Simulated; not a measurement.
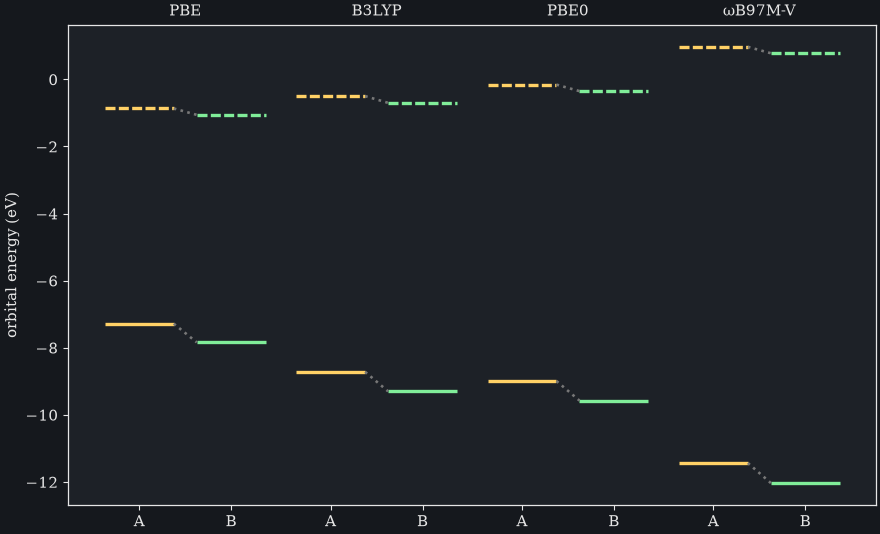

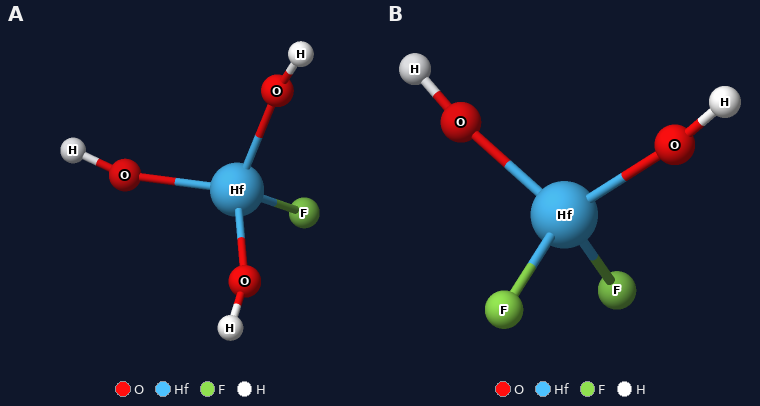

One change: A, HfH₃O₃F (SMILES [OH][Hf]([OH])([OH])[F]), becomes B, HfH₂O₂F₂ (SMILES [OH][Hf]([OH])([F])[F]). OH on Hf is replaced by F. HOMO (solid) and LUMO (dashed) computed in def2-TZVPP at PBE0-D4/def2-TZVP geometries, both minima by their frequencies, gas phase. Empty levels above zero depend strongly on the basis.

What does the change do to HOMO and LUMO?

Answer. PBE: the HOMO falls by 0.56 eV, the LUMO falls by 0.19 eV, and the separation goes from 6.42 to 6.78 eV. B3LYP: the HOMO falls by 0.58 eV, the LUMO falls by 0.20 eV, and the separation goes from 8.22 to 8.60 eV. PBE0: the HOMO falls by 0.58 eV, the LUMO falls by 0.19 eV, and the separation goes from 8.84 to 9.23 eV. ωB97M-V: the HOMO falls by 0.60 eV, the LUMO falls by 0.19 eV, and the separation goes from 12.41 to 12.81 eV.

Do the functionals agree on the effect?

Answer. They agree on the direction for both levels; the HOMO shift lies between −0.60 and −0.56 eV and the LUMO shift between −0.20 and −0.19 eV, while the separations themselves differ by up to 6.0 eV between functionals.

Note: core potentials past krypton; spin-orbit coupling is left out, and with Hf it can shift these values.
